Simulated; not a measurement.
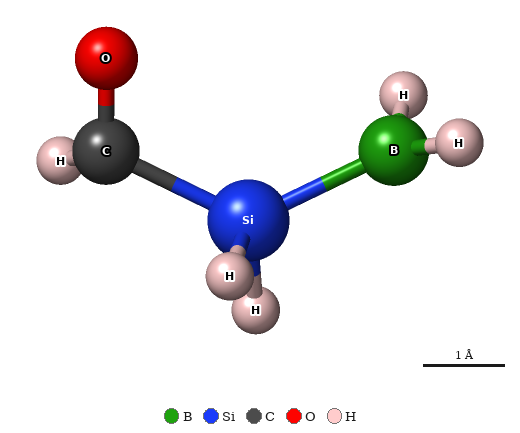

Fig. 1: The starting structure (ball-and-stick view, seen on its broad side). Bond lengths as drawn: B–H 1.20 to 1.21 Å, B–Si 2.00 Å, C–H 1.13 Å, C–O 1.21 Å, C–Si 1.96 Å and H–Si 1.50 to 1.51 Å.

## Run report: CH5BOSi, geometry relaxation

System: CH5BOSi.
Method: RKS r2SCAN-D4/def2-SVP.

The input holds or restrains some coordinates.

**The input**
```yaml
crystal:
  periodic: [false, false, false]
  atoms:
    - { symbol: B, position_ang: [-0.87131, 0.82859, -1.265914] }
    - { symbol: Si, position_ang: [0.479029, -0.368947, -0.40564] }
    - { symbol: C, position_ang: [0.828657, -0.631001, 1.509138] }
    - { symbol: O, position_ang: [0.427311, 0.258321, 2.217079] }
    - { symbol: H, position_ang: [-1.985021, 0.522224, -0.913177] }
    - { symbol: H, position_ang: [-0.704153, 1.864178, -1.857159] }
    - { symbol: H, position_ang: [1.866467, 0.119377, -0.685208] }
    - { symbol: H, position_ang: [0.370395, -1.672574, -1.150098] }
    - { symbol: H, position_ang: [0.49604, -1.639302, 1.893664] }
basis:
  gaussian: { orbitals: def2-SVP }
hamiltonian:
  xc: r2scan
  dispersion: d4
output:
  forces: true
relax:
  f_tol: 0.02
  max_steps: 50
  escape_saddle: false
  constraints: [{ sites: [4, 0, 1, 2] }, { sites: [0, 1, 2, 3] }]
scf:
  lower_state_search: "off"
```

Launched with:
```bash
dft run input.yaml --threads 1 --pin off --max-ram 2560MiB --backend cpu --events-out ev --progress --plain --runs-dir out
```

**The program's output**
```
The last accepted step is kept in [file] (removed where the run ends without a failure and the disk answers)
Engine: dft, aarch64-unknown-linux-gnu
Functional definition: r2SCAN
  parameter k0 = 0.174
  parameter k1 = 0.065
  parameter a1 = 4.9479
  exchange = r2scan_x(k0 = k0, k1 = k1, a1 = a1)
  correlation = r2scan_c
these checks for a lower state are left out or cut short: stability, starts, cluster_reference, orbital_swaps, neighbouring_geometries, increment
941 factors; their error is unknown
mean field evaluation 1: about -11704.3667 eV, gradient 3.8e1 eV
mean field evaluation 2: about -11657.3675 eV, gradient 1.2e2 eV
mean field evaluation 4: about -11707.5713 eV, gradient 4.8e0 eV
mean field evaluation 8: about -11707.6470 eV, gradient 1.9e-1 eV
mean field evaluation 16: about -11707.5908 eV, gradient 9.1e-5 eV
mean field -11707.59080650 eV, -430.2460264487 hartree, gradient 2.3e-6 eV, S^2 0.000000; 0 other end points of the search recorded, 0 dependent functions left out
the calculation of the forces begins
reference -11707.59081627 eV, -430.2460268078 hartree; 19, 19 occupied and 66, 66 virtual orbitals, 941 factors
relax step   1: F+E_penalty+E_count = -11707.62821168 eV  Δ(F+E_penalty+E_count) = +0.000e0 eV  max|allowed force component| = 1.646e0 eV/Å  Δτ_max = 0.0000 Å  (18 SCF iters, accepted)
these checks for a lower state are left out or cut short: stability, starts, cluster_reference, orbital_swaps, neighbouring_geometries, increment
941 factors; their error is unknown
mean field -11707.93683227 eV, -430.2587426613 hartree, gradient 2.6e-6 eV, S^2 0.000000; 0 other end points of the search recorded, 0 dependent functions left out
the calculation of the forces begins
reference -11707.93684208 eV, -430.2587430217 hartree; 19, 19 occupied and 66, 66 virtual orbitals, 941 factors
relax step   2: F+E_penalty+E_count = -11707.97418800 eV  Δ(F+E_penalty+E_count) = -3.460e-1 eV  max|allowed force component| = 1.391e0 eV/Å  Δτ_max = 0.1968 Å  (19 SCF iters, accepted)
these checks for a lower state are left out or cut short: stability, starts, cluster_reference, orbital_swaps, neighbouring_geometries, increment
941 factors; their error is unknown
mean field evaluation 32: about -11708.2317 eV, gradient 1.9e-1 eV
mean field -11708.23191369 eV, -430.2695867035 hartree, gradient 2.6e-6 eV, S^2 0.000000; 0 other end points of the search recorded, 0 dependent functions left out
the calculation of the forces begins
reference -11708.23192347 eV, -430.2695870630 hartree; 19, 19 occupied and 66, 66 virtual orbitals, 941 factors
relax step   3: F+E_penalty+E_count = -11708.26925142 eV  Δ(F+E_penalty+E_count) = -2.951e-1 eV  max|allowed force component| = 1.007e0 eV/Å  Δτ_max = 0.2000 Å  (19 SCF iters, accepted)
these checks for a lower state are left out or cut short: stability, starts, cluster_reference, orbital_swaps, neighbouring_geometries, increment
941 factors; their error is unknown
mean field -11708.43414261 eV, -430.2770184794 hartree, gradient 1.9e-6 eV, S^2 0.000000; 0 other end points of the search recorded, 0 dependent functions left out
the calculation of the forces begins
reference -11708.43415239 eV, -430.2770188385 hartree; 19, 19 occupied and 66, 66 virtual orbitals, 941 factors
relax step   4: F+E_penalty+E_count = -11708.47145577 eV  Δ(F+E_penalty+E_count) = -2.022e-1 eV  max|allowed force component| = 6.505e-1 eV/Å  Δτ_max = 0.2000 Å  (18 SCF iters, accepted)
these checks for a lower state are left out or cut short: stability, starts, cluster_reference, orbital_swaps, neighbouring_geometries, increment
941 factors; their error is unknown
mean field -11708.54253141 eV, -430.2810016942 hartree, gradient 1.9e-6 eV, S^2 0.000000; 0 other end points of the search recorded, 0 dependent functions left out
the calculation of the forces begins
reference -11708.54254117 eV, -430.2810020530 hartree; 19, 19 occupied and 66, 66 virtual orbitals, 941 factors
relax step   5: F+E_penalty+E_count = -11708.57983094 eV  Δ(F+E_penalty+E_count) = -1.084e-1 eV  max|allowed force component| = 2.574e-1 eV/Å  Δτ_max = 0.2000 Å  (18 SCF iters, accepted)
these checks for a lower state are left out or cut short: stability, starts, cluster_reference, orbital_swaps, neighbouring_geometries, increment
941 factors; their error is unknown
mean field -11708.56897676 eV, -430.2819735429 hartree, gradient 2.9e-6 eV, S^2 0.000000; 0 other end points of the search recorded, 0 dependent functions left out
the calculation of the forces begins
reference -11708.56898653 eV, -430.2819739020 hartree; 19, 19 occupied and 66, 66 virtual orbitals, 941 factors
relax step   6: F+E_penalty+E_count = -11708.60627424 eV  Δ(F+E_penalty+E_count) = -2.644e-2 eV  max|allowed force component| = 2.141e-2 eV/Å  Δτ_max = 0.1519 Å  (19 SCF iters, accepted)
these checks for a lower state are left out or cut short: stability, starts, cluster_reference, orbital_swaps, neighbouring_geometries, increment
941 factors; their error is unknown
mean field evaluation 64: about -11708.5697 eV, gradient 1.0e-6 eV
mean field -11708.56968364 eV, -430.2819995203 hartree, gradient 1.0e-6 eV, S^2 0.000000; 0 other end points of the search recorded, 0 dependent functions left out
the calculation of the forces begins
reference -11708.56969341 eV, -430.2819998793 hartree; 19, 19 occupied and 66, 66 virtual orbitals, 941 factors
relax step   7: F+E_penalty+E_count = -11708.60697676 eV  Δ(F+E_penalty+E_count) = -7.025e-4 eV  max|allowed force component| = 2.178e-2 eV/Å  Δτ_max = 0.0228 Å  (21 SCF iters, accepted)
these checks for a lower state are left out or cut short: stability, starts, cluster_reference, orbital_swaps, neighbouring_geometries, increment
941 factors; their error is unknown
mean field -11708.56971916 eV, -430.2820008256 hartree, gradient 1.8e-6 eV, S^2 0.000000; 0 other end points of the search recorded, 0 dependent functions left out
the calculation of the forces begins
reference -11708.56972893 eV, -430.2820011847 hartree; 19, 19 occupied and 66, 66 virtual orbitals, 941 factors
relax step   8: F+E_penalty+E_count = -11708.60701079 eV  Δ(F+E_penalty+E_count) = -3.403e-5 eV  max|allowed force component| = 1.625e-3 eV/Å  Δτ_max = 0.0045 Å  (14 SCF iters, accepted)
```

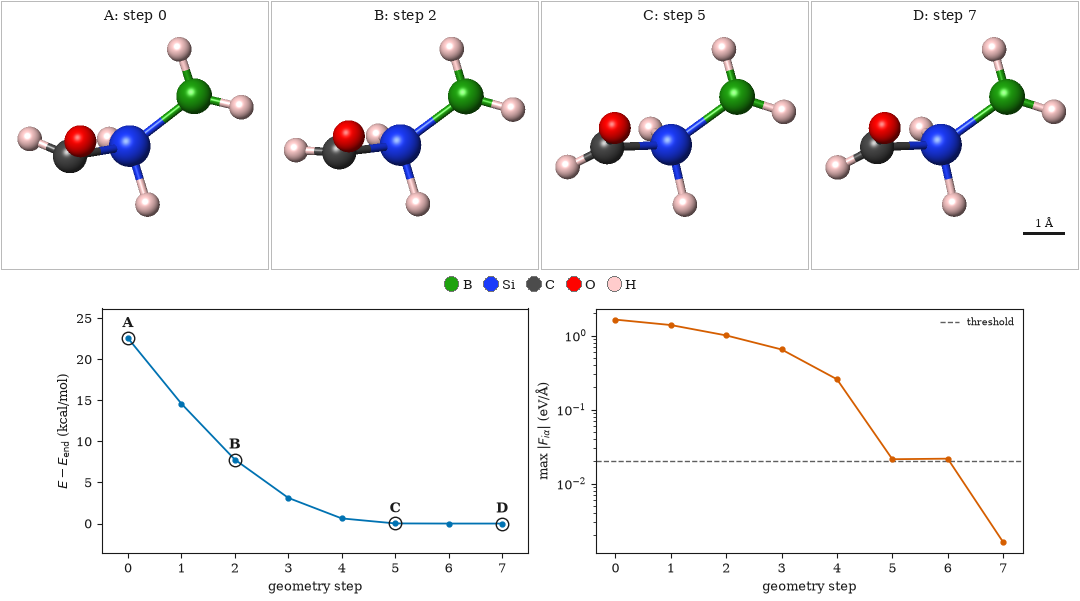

Fig. 2: Frames of the restrained relaxation (ball-and-stick view, seen at a tilt) above the curves, on which the letters mark them (the first geometry is step 0 here and step 1 in the log).

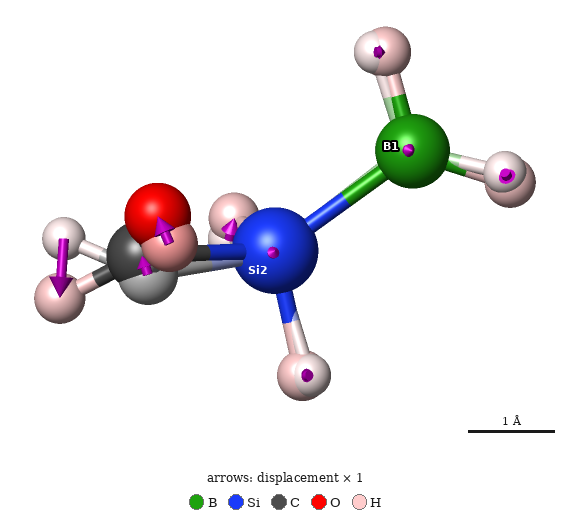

Fig. 3: Start (faint) and end (solid) with the displacements as pink arrows, at true length (ball-and-stick view, seen at a tilt). The two geometries are laid on each other by the best rigid fit. H9 moves most after the best rigid fit: 0.70 Å. Largest moves by element: H 0.70 Å, O 0.35 Å, C 0.23 Å, B 0.12 Å, Si 0.10 Å. Among the contacts that change: Si2–H7 1.497 → 1.506 Å, Si2–H8 1.505 → 1.512 Å. Among the angles that change: O4–C3–H9 111.1° → 123.2°, Si2–C3–H9 113.5° → 122.1°, C3–Si2–H7 93.5° → 100.7°. After 7 geometry steps the energy has fallen by 22.6 kcal/mol. Largest force component: 1.6 eV/Å at the start, 0.0016 eV/Å at the end. (Atoms are counted from 1 in the order of the input.)

```
Total energy: -11708.60702056 eV, -430.2833716266 hartree
Atom 0 at    -0.871310     0.828590    -1.265914 Å, force    -0.227500    -0.334344     0.665163 eV/Å
Atom 1 at     0.479029    -0.368947    -0.405640 Å, force     1.043113    -0.718376    -0.495734 eV/Å
Atom 2 at     0.828657    -0.631001     1.509138 Å, force    -0.822373     0.739615    -0.967247 eV/Å
Atom 3 at     0.427311     0.258321     2.217079 Å, force     0.188175    -0.013930     0.998282 eV/Å
Atom 4 at    -1.985021     0.522224    -0.913177 Å, force    -0.181967     0.329452    -0.201389 eV/Å
Atom 5 at    -0.660525     1.618613    -2.147276 Å, force    -0.000449     0.000041     0.000020 eV/Å
Atom 6 at     1.879443    -0.166514    -0.920958 Å, force     0.000364    -0.000172     0.000670 eV/Å
Atom 7 at     0.057499    -1.699500    -0.987398 Å, force    -0.000353    -0.000660    -0.000472 eV/Å
Atom 8 at     1.422046    -1.508461     1.896237 Å, force     0.000990    -0.001625     0.000707 eV/Å
Dipole moment:     0.020588    -0.161225    -0.198570 e Å
Checks for a lower state left out: stability, starts, cluster_reference, orbital_swaps, neighbouring_geometries, increment
```

**Trajectory as extended XYZ (Å, eV, eV/Å), 8 frames, from step=1 to step=8**
```
9
Properties=species:S:1:pos:R:3:forces:R:3 step=1 energy=-11707.62821
B    -0.8713    0.8286   -1.2659   -0.6092   0.2590   1.4480
Si    0.4790   -0.3689   -0.4056    2.3929   0.1330  -0.9343
C     0.8287   -0.6310    1.5091   -4.6861  -0.9385  -0.7390
O     0.4273    0.2583    2.2171    1.2494   1.5271   1.0837
H    -1.9850    0.5222   -0.9132   -0.2725   0.0516  -0.4866
H    -0.7042    1.8642   -1.8572    0.1693  -0.2383  -0.2734
H     1.8665    0.1194   -0.6852    0.1655   0.0566  -0.5253
H     0.3704   -1.6726   -1.1501   -0.0552  -0.1388   0.2496
H     0.4960   -1.6393    1.8937    1.6458  -0.7117   0.1772
9
Properties=species:S:1:pos:R:3:forces:R:3 step=2 energy=-11707.97419
B    -0.8713    0.8286   -1.2659   -0.5938   0.1659   1.3478
Si    0.4790   -0.3689   -0.4056    2.3160  -0.0213  -0.8377
C     0.8287   -0.6310    1.5091   -3.9545  -1.1201  -0.3510
O     0.4273    0.2583    2.2171    1.0342   1.0837   0.9003
H    -1.9850    0.5222   -0.9132   -0.2678   0.1120  -0.4629
H    -0.6880    1.8395   -1.8934    0.1285  -0.2246  -0.2307
H     1.8655    0.1181   -0.7398    0.0214  -0.0412  -0.3205
H     0.3626   -1.6882   -1.1217   -0.0747  -0.0972   0.1802
H     0.6808   -1.6850    1.9438    1.3908   0.1429  -0.2254
9
Properties=species:S:1:pos:R:3:forces:R:3 step=3 energy=-11708.26925
B    -0.8713    0.8286   -1.2659   -0.4908   0.0104   1.1356
Si    0.4790   -0.3689   -0.4056    2.0115  -0.2306  -0.6791
C     0.8287   -0.6310    1.5091   -3.0931  -0.1882  -0.7435
O     0.4273    0.2583    2.2171    0.7930   0.7334   0.9603
H    -1.9850    0.5222   -0.9132   -0.2472   0.1866  -0.4003
H    -0.6704    1.7841   -1.9685    0.0703  -0.1619  -0.1501
H     1.8707    0.0573   -0.7947    0.0179  -0.0598  -0.2294
H     0.2935   -1.7128   -1.0588   -0.0685  -0.0604   0.0828
H     0.8798   -1.6665    1.9358    1.0069  -0.2296   0.0236
9
Properties=species:S:1:pos:R:3:forces:R:3 step=4 energy=-11708.47146
B    -0.8713    0.8286   -1.2659   -0.4166  -0.1315   0.9395
Si    0.4790   -0.3689   -0.4056    1.6482  -0.4254  -0.5776
C     0.8287   -0.6310    1.5091   -2.2366   0.2004  -0.7781
O     0.4273    0.2583    2.2171    0.5569   0.4258   0.9559
H    -1.9850    0.5222   -0.9132   -0.2288   0.2565  -0.3320
H    -0.6607    1.7214   -2.0442    0.0308  -0.1085  -0.0685
H     1.8654   -0.0077   -0.8685    0.0331  -0.0939  -0.1071
H     0.2011   -1.7257   -0.9997   -0.0375  -0.0258   0.0043
H     1.0774   -1.6359    1.9397    0.6505  -0.0976  -0.0363
9
Properties=species:S:1:pos:R:3:forces:R:3 step=5 energy=-11708.57983
B    -0.8713    0.8286   -1.2659   -0.2724  -0.2073   0.7155
Si    0.4790   -0.3689   -0.4056    1.3589  -0.6434  -0.5135
C     0.8287   -0.6310    1.5091   -1.4025   0.4781  -0.8366
O     0.4273    0.2583    2.2171    0.3497   0.1448   0.9792
H    -1.9850    0.5222   -0.9132   -0.2017   0.3124  -0.2660
H    -0.6502    1.6638   -2.1069   -0.0253  -0.0942   0.0325
H     1.8725   -0.1158   -0.9193    0.0020  -0.0184  -0.0145
H     0.1262   -1.7231   -0.9663   -0.0661  -0.0302  -0.0303
H     1.2693   -1.5818    1.9239    0.2574   0.0582  -0.0664
9
Properties=species:S:1:pos:R:3:forces:R:3 step=6 energy=-11708.60627
B    -0.8713    0.8286   -1.2659   -0.2191  -0.3107   0.6844
Si    0.4790   -0.3689   -0.4056    1.0613  -0.7439  -0.5076
C     0.8287   -0.6310    1.5091   -0.8437   0.7425  -0.9502
O     0.4273    0.2583    2.2171    0.1994  -0.0127   1.0052
H    -1.9850    0.5222   -0.9132   -0.1839   0.3310  -0.2169
H    -0.6536    1.6267   -2.1387   -0.0171  -0.0108  -0.0029
H     1.8748   -0.1693   -0.9374   -0.0121  -0.0158   0.0206
H     0.0515   -1.7077   -0.9633    0.0012   0.0057  -0.0214
H     1.4053   -1.5186    1.8997    0.0140   0.0147  -0.0111
9
Properties=species:S:1:pos:R:3:forces:R:3 step=7 energy=-11708.60698
B    -0.8713    0.8286   -1.2659   -0.2282  -0.3458   0.6868
Si    0.4790   -0.3689   -0.4056    1.0479  -0.7251  -0.5000
C     0.8287   -0.6310    1.5091   -0.8260   0.7380  -0.9698
O     0.4273    0.2583    2.2171    0.1927  -0.0183   1.0010
H    -1.9850    0.5222   -0.9132   -0.1809   0.3277  -0.2016
H    -0.6604    1.6192   -2.1452    0.0031   0.0167  -0.0218
H     1.8798   -0.1705   -0.9230   -0.0085   0.0015   0.0038
H     0.0549   -1.7000   -0.9845   -0.0004  -0.0008  -0.0012
H     1.4200   -1.5103    1.8957    0.0003   0.0061   0.0028
9
Properties=species:S:1:pos:R:3:forces:R:3 step=8 energy=-11708.60701
B    -0.8713    0.8286   -1.2659   -0.2275  -0.3343   0.6652
Si    0.4790   -0.3689   -0.4056    1.0431  -0.7184  -0.4957
C     0.8287   -0.6310    1.5091   -0.8224   0.7396  -0.9672
O     0.4273    0.2583    2.2171    0.1882  -0.0139   0.9983
H    -1.9850    0.5222   -0.9132   -0.1820   0.3295  -0.2014
H    -0.6605    1.6186   -2.1473   -0.0004   0.0000   0.0000
H     1.8794   -0.1665   -0.9210    0.0004  -0.0002   0.0007
H     0.0575   -1.6995   -0.9874   -0.0004  -0.0007  -0.0005
H     1.4220   -1.5085    1.8962    0.0010  -0.0016   0.0007
```

**Key numbers**

| quantity | value |
| --- | --- |
| outcome | converged under the restraints of the input |
| total energy | −11708.6070 eV |
| mean-field energy | −11708.5697 eV |
| largest force (length of the vector) at the end, held atoms and coordinates included | 1.469 eV/Å |
| hardware | 1 thread of Arm Neoverse V2, 24 GiB of memory available, shared host |
| wall time | 25 s |
| peak memory | 0.14 GiB |
